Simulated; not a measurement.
# What other settings do to the phonons of TiGe (model cell, started as wurtzite)

Which inputs matter for the phonons of TiGe (model cell, started as wurtzite), and which break the run?

Method: DFT PBE, scalar-relativistic, plane waves, PAW.

The structure was built from a prototype and need not be the compound's stable phase.

## (1) Set-up

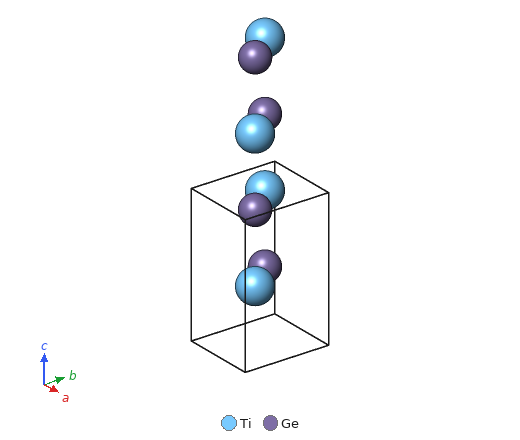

Start, viewed slightly off an axis; titanium blue, germanium purple. 1×1×2 cells are drawn.

## (2) Zone-centre response

The cell comes from relaxations at this level that are not shown. The zone centre comes first: it holds the modes that light can see, as far as symmetry allows. No field response is asked, since the mesh shows no gap.

input.yaml

```yaml
crystal:
  lattice:
    - [4.4490299543, 3.2118e-06, 0.0]
    - [-2.2245177587, 3.8529713567, 0.0]
    - [0.0, 0.0, 5.0637889032]
  atoms:
    - { symbol: Ti, position: [0.3333333333, 0.6666666667, -0.0625] }
    - { symbol: Ti, position: [0.6666666667, 0.3333333333, 0.4375] }
    - { symbol: Ge, position: [0.3333333333, 0.6666666667, 0.4375] }
    - { symbol: Ge, position: [0.6666666667, 0.3333333333, 0.9375] }
kpoints:
  mp_grid: { grid: [10, 10, 8] }
hamiltonian:
  xc: pbe
scf:
  occupations: { method: methfessel_paxton, width: 0.15 }
output:
  eigenvalues: true
phonons:
  method: dfpt
```

Started as:

```
> dft run input.yaml --threads 4 --pin off --max-ram 7168MiB --backend cpu --events-out ev --progress --plain --runs-dir out
```

Numbers of over 12 decimals in the logs are rounded to 6 here.

What it wrote:

```text
Engine: dft, x86_64-unknown-linux-gnu
Pseudopotentials: kind: paw
Pseudopotential: Ti, paw, valence charge 12, recommended cutoff 420 eV (normal), Ti.paw
Pseudopotential: Ge, paw, valence charge 14, recommended cutoff 420 eV (normal), Ge.paw
Functional definition: PBE
  parameter kappa = 0.804
  parameter beta = 0.066725
  exchange = pbe_x(kappa = kappa, mu = beta*pi^2/3)
  correlation = pbe_c(beta = beta)
Crystal: 4 atoms, lattice volume = 86.803 Å³
Basis set: ecut = 420 eV, 1727 PW (Γ), exchange–correlation on 60×60×80 points (8 copies of the dense FFT grid, shifted against one another)
Bands: 32, of which v1, the nominal top of the filled ones, is band 26 counted from 1 (25 counted from 0)
Symmetry: 24 space group operations
k-points: 227 of 800 (irreducible under 2 space group operations, time reversal used)
Non-local potential: Ti, projectors of the file, l = 0: 3, l = 1: 2, l = 2: 3, l = 3: 1
Non-local potential: Ge, projectors of the file, l = 0: 2, l = 1: 2, l = 2: 3, l = 3: 1
PAW form: soft (Blöchl's): semilocal exchange-correlation on the pseudo side does not see the compensation charge
PAW one-centre angular grid: Ti, 590 points (default); XC on 64 Gauss nodes
PAW one-centre angular grid: Ge, 590 points (default); XC on 64 Gauss nodes
Initial density: superposition of atomic densities (neutral atoms: chi_scale 0, normalization atom), corrected by the library's trained network
Initial wavefunctions: pseudopotential atomic-orbital guess
Functional: x = pbe(κ = 0.804, μ = 0.219515), c = pbe(β = 0.066725)
SCF iter   1: F=—  HF=-13589.933609 eV  |F-HF|=—  |Δ(HF+E_count)|=         —  Δρ=5.78e-3  dr2=2.70e-2  ethr=1.77e-3  ⟨swp⟩=5.1  Hψ=28599  notcnv=0
preconditioner: auto → LDOS  [insulator: Δε(μ)=0.112 eV  Ē_g=15.999 eV  σ=0.150 eV  W_gap=0.51  n_scr=22 (ndim 8)  ℏωp=23.9 eV  f_vac=0.051  D(μ)=0.76/eV (n_scr^D=2)  ε∞_Penn≈3.2  β→1.0]
SCF iter   2: F=—  HF=-13589.934984 eV  |F-HF|=—  |Δ(HF+E_count)|=   1.37e-3  S|Δr|=    0.00e0  Δρ=6.34e-3  dr2=4.36e-2  ethr=5.20e-5  ⟨swp⟩=2.0  Hψ=16128  notcnv=0  defer=214
SCF iter   3: F=—  HF=-13589.926799 eV  |F-HF|=—  |Δ(HF+E_count)|=   8.19e-3  S|Δr|=    0.00e0  Δρ=2.64e-3  dr2=7.93e-3  ethr=5.20e-5  ⟨swp⟩=2.0  Hψ=13700  notcnv=0  defer=214
SCF iter   4: F=—  HF=-13589.925195 eV  |F-HF|=—  |Δ(HF+E_count)|=   1.60e-3  S|Δr|=    0.00e0  Δρ=4.35e-4  dr2=2.16e-4  ethr=1.52e-5  ⟨swp⟩=2.0  Hψ=8393  notcnv=0  defer=214
SCF iter   5: F=—  HF=-13589.925160 eV  |F-HF|=—  |Δ(HF+E_count)|=   3.48e-5  S|Δr|=    0.00e0  Δρ=2.67e-5  dr2=5.39e-7  ethr=4.16e-7  ⟨swp⟩=2.0  Hψ=8587  notcnv=0  defer=214
SCF iter   6: F=—  HF=-13589.925161 eV  |F-HF|=—  |Δ(HF+E_count)|=   1.10e-6  S|Δr|=    0.00e0  Δρ=1.01e-5  dr2=7.61e-8  ethr=1.04e-9  ⟨swp⟩=2.1  Hψ=13196  notcnv=0  defer=62
SCF iter   7: F=—  HF=-13589.925161 eV  |F-HF|=—  |Δ(HF+E_count)|=   3.51e-8  S|Δr|=    0.00e0  Δρ=2.80e-6  dr2=3.49e-9  ethr=1.46e-10  ⟨swp⟩=2.0  Hψ=11133  notcnv=0  defer=62
SCF iter   8: F=—  HF=-13589.925161 eV  |F-HF|=—  |Δ(HF+E_count)|=  7.64e-10  S|Δr|=    0.00e0  Δρ=2.95e-7  dr2=4.70e-11  ethr=6.71e-12  ⟨swp⟩=2.0  Hψ=11140  notcnv=0  defer=62
SCF iter   9: F=-13589.925161 eV  HF=-13589.925161 eV  |F-HF|=1.82e-12  |Δ(HF+E_count)|=  7.28e-12  S|Δr|=    0.00e0  Δρ=5.55e-8  dr2=2.18e-12  ethr=1.00e-12  ⟨swp⟩=7.9  Hψ=31978  notcnv=0
the search or the solves at the SCF's close seem to have found levels that the self-consistency loop had missed (the run counts 4). By its estimate they hold under 1e-12 electrons; where the run keeps them, the occupations were computed again with them
SCF 1 converged in 9 iterations: F = -13589.925161 eV  dr2 = 2.18e-12
  greatest PAW one-centre occupation: 0.999 electrons in one spin orbital (limit 2), on the Ti atom at site 1 (counted from 0), in its partial waves of l = 0
DFPT response loops at Γ: preconditioner auto → Kerker (q_TF=auto, 2.505 Å⁻¹) (partly filled bands, converged f_vac=0.052); β = 1.00, the filter's whole step (`scf.mixing.beta` (0.50) is not read by the response loops under this deck's `scf.mixing.preconditioner`; to damp them name `kerker` or `kerker_dos`, under which they read `scf.mixing.beta`, and type it under 1.00, their step now; both keys bind the ground state too); Broyden in place of MSR1
SCF converged after 9 iterations
Stability not checked: this state was not tested for a lower state beside it, because cold or Methfessel-Paxton smearing, or corrected tetrahedra, fill the levels in a way that the test cannot read (fill_not_monotonic; see scf.lower_state_search)
Free energy (F): -13589.925161 eV
Harris-Foulkes:  -13589.925161 eV  (|F-HF|=1.82e-12)
Internal energy: -13589.927008 eV  (E = F + TS)
E sigma→0 (E₀):  -13589.925623 eV
Entropy (-TS):   0.001847 eV (0.462 meV/atom)
Fermi energy:    8.947514 eV
--- Per-component energies (eV) ---
  E_band       = -681.906477
  E_kinetic    = 766.878933
  E_local      = -7117.401223  (includes V_loc(G=0)·N_el)
  E_nonlocal   = 853.069399
  E_hartree    = 3076.831190
  E_xc         = -346.274685
  E_vxc        = -373.268041  (∫ρ·V_xc dr)
  E_paw        = -6133.304628  (= ΣΔE_a)
  E_vpaw       = -964.849000  (= ΣTr[D̂ρ^β])
  E_aug_tail   = 0.000997  (compensation charges beyond the density's cutoff)
  E_ewald      = -4689.726991
  E_smearing   = 0.001847  (= −TS)
  E_closure    = -0.000000  (closes the sum)
  Σ components = -13589.925161   (vs F -13589.925161, Δ=0.00e0)
--- Band table (eV; the first three rows and the last of 227) ---
  k-point 0: bands = [... 22 lower, 7.2442, 7.7317, 7.7317, 9.2048, 9.2048, 9.8159, 10.5498, 10.5498, ... 2 higher]
  k-point 1: bands = [... 22 lower, 7.2200, 7.6351, 7.6351, 9.3514, 9.3514, 9.5210, 10.5817, 10.5817, ... 2 higher]
  k-point 2: bands = [... 22 lower, 7.1692, 7.4413, 7.4413, 8.7574, 9.6847, 9.6847, 10.6221, 10.6221, ... 2 higher]
  k-point 226: bands = [... 22 lower, 7.4593, 7.7529, 8.2713, 8.3771, 9.3780, 9.4984, 10.1876, 10.3482, ... 2 higher]
--- Phonons (Γ-DFPT): 4 representative perturbations + reference, on 227 of 800 k-points (Σ response iterations 13) ---
  k mesh reduced under 2 symmetry operations, with k and −k counted as one. Each operation leaves every solved perturbation unchanged. A smaller set is not used because it would not reduce the number of displacements times k-points to solve
  ASR residual: 6.715e-5 → 0.000e0 eV/Å²; symmetrization residual: 2.260e-4 eV/Å²
  ASR residual per site (eV/Å²): 6.72e-5 6.72e-5 4.87e-5 4.87e-5
  Γ frequencies (cm⁻¹): 0.00 0.00 0.00 103.18 121.68 121.68 250.28 250.28 260.97 260.97 294.90 315.40
  non-analytic LO–TO correction: not included (Born effective charges unavailable; polar crystals: no LO–TO splitting at Γ)
```

Elapsed: 34 s, on 4 threads of AMD EPYC 9R45, shared host; peak memory 2.4 GiB; 2.1 min of CPU time.

This step gave:

| Quantity | Value |
| --- | --- |
| volume per atom | 21.70 Å³ |
| gap on the k-mesh | 0 eV |
| sum-rule residual before enforcement | 6.72e-5 eV/Å² |
| point group | 6/mmm |
| highest optical mode at the zone centre (no LO-TO term) | 315.4 cm⁻¹ |
| lowest optical zone-centre mode | 103.2 cm⁻¹ |

Patterns of degenerate modes are one choice out of their space. The modes at Γ (shares of kinetic energy by element, %):

```tsv
mode	frequency (cm⁻¹)	symmetry	Ti %	Ge %
1	0.0	acoustic	40	60
2	0.0	acoustic	40	60
3	0.0	acoustic	40	60
4	103.2	B1g	40	60
5	121.7	E2g	32	68
6	121.7	E2g	32	68
7	250.3	E2g	68	32
8	250.3	E2g	68	32
9	261.0	E1u	60	40
10	261.0	E1u	60	40
11	294.9	A2u	60	40
12	315.4	B1g	60	40
```

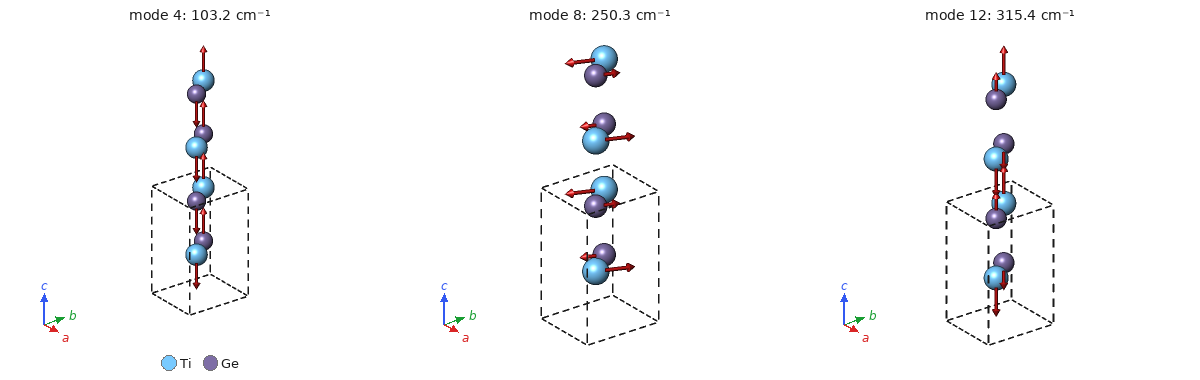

Displacement patterns of modes 4, 8 and 12 at Γ; arrows are exaggerated. 1×1×2 cells are drawn.

Before it was imposed, the acoustic sum rule was missed by 6.7e-5 eV/Å². Small misses are needed for a sound result but don't prove that mesh and cutoff are converged. The lowest optical mode is real, 103 cm⁻¹.

## (3) Response at finite wavevector

Stability and thermal properties need the whole zone. Linear response on a 2×2×2 q mesh gives force constants as far as a supercell of that size would.

Changes to input.yaml since step 2:

```diff
@@ -20 +20,9 @@
   method: dfpt
+  qmesh: [2, 2, 2]
+  temperatures: { t_max: 1000, t_step: 50 }
+  qpath:
+    path:
+      - [[0.0, 0.0, 0.0], [0.5, 0.0, 0.0], [0.33333333, 0.33333333, 0.0], [0.0, 0.0, 0.0], [0.0, 0.0, 0.5], [0.5, 0.0, 0.5], [0.33333333, 0.33333333, 0.5], [0.0, 0.0, 0.5]]
+      - [[0.5, 0.0, 0.5], [0.5, 0.0, 0.0]]
+      - [[0.33333333, 0.33333333, 0.5], [0.33333333, 0.33333333, 0.0]]
+    npoints: 10
```

What it wrote:

```text
Warning: phonons: the dynamical matrix that this run interpolates holds no multipole term above the dipole-dipole one, and a site of this crystal is no centre of inversion, so its interpolated transverse optical and acoustic branches and sound speeds can stay off near Gamma, and the density of states and the thermodynamics with them. What a run solves at a wave vector of phonons.qpoints, Gamma apart, where the deck admits one, is free of this, and under fd what a larger phonons.supercell samples
[...]
Crystal: 4 atoms, lattice volume = 86.803 Å³
Basis set: ecut = 420 eV, 1727 PW (Γ), exchange–correlation on 60×60×80 points (8 copies of the dense FFT grid, shifted against one another)
Bands: 32, of which v1, the nominal top of the filled ones, is band 26 counted from 1 (25 counted from 0)
Symmetry: 24 space group operations
k-points: 70 of 800
[...]
SCF iter   1: F=—  HF=-13589.933620 eV  |F-HF|=—  |Δ(HF+E_count)|=         —  Δρ=5.78e-3  dr2=2.70e-2  ethr=1.77e-3  ⟨swp⟩=5.1  Hψ=8851  notcnv=0
[...]
SCF iter   9: F=-13589.925161 eV  HF=-13589.925161 eV  |F-HF|=3.64e-12  |Δ(HF+E_count)|=  7.28e-12  S|Δr|=    0.00e0  Δρ=5.83e-8  dr2=2.40e-12  ethr=1.00e-12  ⟨swp⟩=7.7  Hψ=9857  notcnv=0
[...]
SCF 1 converged in 9 iterations: F = -13589.925161 eV  dr2 = 2.40e-12
[...]
iter 1 solved again at ethr=5.49e-8 eV; its pass at ethr=3.10e-3 eV (dr2=2.85e-5 eV) is discarded
SCF iter   1: F=—  HF=-13589.925161 eV  |F-HF|=—  |Δ(HF+E_count)|=         —  Δρ=3.25e-7  dr2=5.62e-11  ethr=5.49e-8  ⟨swp⟩=3.2  Hψ=13866  notcnv=0
eigensolver tolerance schedule: the retry pair's looser diagonalisation over-reported the residual by 507501.37 of it (diagonalisation noise at an unbounded share of the residual, at the tolerance the schedule requests for it); recorded, not acted on — ethr = c·dr2/N_el stays at c = 1.0e-1
[...]
SCF iter   2: F=—  HF=-13589.925161 eV  |F-HF|=—  |Δ(HF+E_count)|=   2.44e-7  S|Δr|=    0.00e0  Δρ=4.20e-7  dr2=1.21e-10  ethr=1.00e-12  ⟨swp⟩=3.6  Hψ=5407  notcnv=0
[...]
SCF iter   4: F=-13589.925161 eV  HF=-13589.925161 eV  |F-HF|=5.46e-12  |Δ(HF+E_count)|=  1.82e-12  S|Δr|=    0.00e0  Δρ=1.28e-7  dr2=9.18e-12  ethr=1.00e-12  ⟨swp⟩=2.6  Hψ=4762  notcnv=0
SCF 2 converged in 4 iterations: F = -13589.925161 eV  dr2 = 9.18e-12
phonons: the bands overlap, so this run is a metal and interpolates without the dipole-dipole term. If the crystal is really an insulator or semiconductor, its LO-TO splitting is missing
NSCF: frozen V_eff on 70 k-points
[...]
DFPT response loops at q = (0, 0, 0) (fractional): preconditioner auto → Kerker (q_TF=auto, 2.505 Å⁻¹) (partly filled bands, converged f_vac=0.052); β = 1.00, the filter's whole step (`scf.mixing.beta` (0.50) is not read by the response loops under this deck's `scf.mixing.preconditioner`; to damp them name `kerker` or `kerker_dos`, under which they read `scf.mixing.beta`, and type it under 1.00, their step now; both keys bind the ground state too); Broyden in place of MSR1
[...]
SCF converged after 9 iterations
[...]
Free energy (F): -13589.925161 eV
[...]
Internal energy: -13589.927008 eV  (E = F + TS)
E sigma→0 (E₀):  -13589.925623 eV
Entropy (-TS):   0.001847 eV (0.462 meV/atom)
Fermi energy:    8.947515 eV
[...]
--- Band table (eV; the first three rows and the last of 70) ---
  k-point 0: bands = [... 22 lower, 7.2442, 7.7317, 7.7317, 9.2048, 9.2048, 9.8159, 10.5498, 10.5498, ... 2 higher]
  k-point 1: bands = [... 22 lower, 7.2200, 7.6351, 7.6351, 9.3514, 9.3514, 9.5210, 10.5817, 10.5817, ... 2 higher]
  k-point 2: bands = [... 22 lower, 7.1692, 7.4413, 7.4413, 8.7574, 9.6847, 9.6847, 10.6221, 10.6221, ... 2 higher]
  k-point 69: bands = [... 22 lower, 6.9968, 6.9968, 8.1771, 8.1771, 9.4246, 9.4246, 10.4392, 10.4392, ... 2 higher]
--- Phonons (Γ-DFPT): 4 representative perturbations + reference (Σ response iterations 13) ---
  ASR residual: 6.059e-5 → 0.000e0 eV/Å²; symmetrization residual: 1.334e-5 eV/Å²
  ASR residual per site (eV/Å²): 6.06e-5 6.06e-5 3.10e-5 3.10e-5
[...]
--- Phonons (arbitrary-q DFPT): 4 irreducible q on the 2×2×2 mesh ---
  q = [0.0000, 0.0000, 0.0000] (star 1, of the zone-centre solve; hermiticity 2.48e-6, symmetrization 1.24e-7): -0.00 -0.00 0.00 103.18 121.68 121.68 250.27 250.27 260.97 260.97 294.90 315.40
  q = [0.0000, 0.0000, -0.5000] (star 1, 4 solved perturbations in 660 linear systems a pass and spin channel, the states on 260 of 800 k-point pairs; hermiticity 2.11e-6, symmetrization 1.50e-6): 72.72 72.72 72.72 72.72 211.57 211.57 253.92 253.92 253.92 253.92 259.03 259.03
[...]
sum rule: each row above includes the acoustic sum rule's correction from the zone centre's row sums; it moved no ω² by more than (0.59 cm⁻¹)²
  mesh force constants: q→R imaginary residual 2.90e-17; ASR residual 6.059e-5 → 0.000e0 eV/Å²; symmetrization residual 7.105e-15 eV/Å²
  interpolated dispersion: 93 rows × 12 modes
  density of states and harmonic sums: on the 16×16×12 q-mesh, interpolated from the force constants of a 2×2×2 supercell (no non-analytic term)
  largest difference from the sums on the solved wave vectors: F 6.36e-2 eV, S 9.58e-5 and C_V 3.22e-5 eV/K
  zero-point energy: 0.142749 eV/cell   skipped modes (ω ≤ 0): 3   left out of the sums: 8.14e-5 of the cell's modes: C_V's classical limit lies that fraction below 3 k_B per atom; for a crystal, a wire or a layer, F and S can be off by more, and a phonons.interpolated_qmesh denser along its periods is the remedy for the sampling
```

Wall time 2.3 min (4 threads); peak memory 2.1 GiB.

This step gave:

```
sum-rule residual before enforcement                    : 6.06e-5 eV/Å²
lowest frequency on the path                            : 0 cm⁻¹
highest frequency on the path or at a solved wavevector : 318.3 cm⁻¹
mean frequency                                          : 191.9 cm⁻¹
Debye temperature (second moment)                       : 388 K
logarithmic mean frequency                              : 166.8 cm⁻¹
lowest mode on the q mesh (acoustic modes at Γ apart)   : 20.4 cm⁻¹
zero-point energy per atom                              : 35.69 meV
heat capacity at 300 K                                  : 23.00 J/(mol atoms K)
vibrational entropy at 300 K                            : 31.51 J/(mol atoms K)
```

Frequencies (cm⁻¹) solved at each irreducible wavevector; negative means imaginary. Frequencies by wavevector, by row:

```tsv
q in reciprocal lattice units	star	mode 1	mode 2	mode 3	mode 4	mode 10	mode 11	mode 12
0 0 0	1	0	0	0	103.2	261	294.9	315.4
0 0 -0.5	1	72.7	72.7	72.7	72.7	253.9	259	259
0 -0.5 0	3	20.4	62.9	89.4	119.2	271.9	314.1	318.3
0 -0.5 -0.5	3	74.1	74.1	159.8	159.8	264.7	271.9	271.9
```

Symmetry leaves 4 wavevectors to solve. The lowest mode among them, the acoustic zeros apart, lies at q = (0, -0.5, 0) and is real, 20.4 cm⁻¹.

[end of part 1 of 2]

[Logs are printed without paths, hosts, clocks, repeated set-up lines and the standing remarks that a program may print on its own settings, such as how far it seeks lower states.]

[Hosts, paths, dates, database ids (printed as entryN), source tags and the programs' standing remarks are cut or masked in the printed files.]
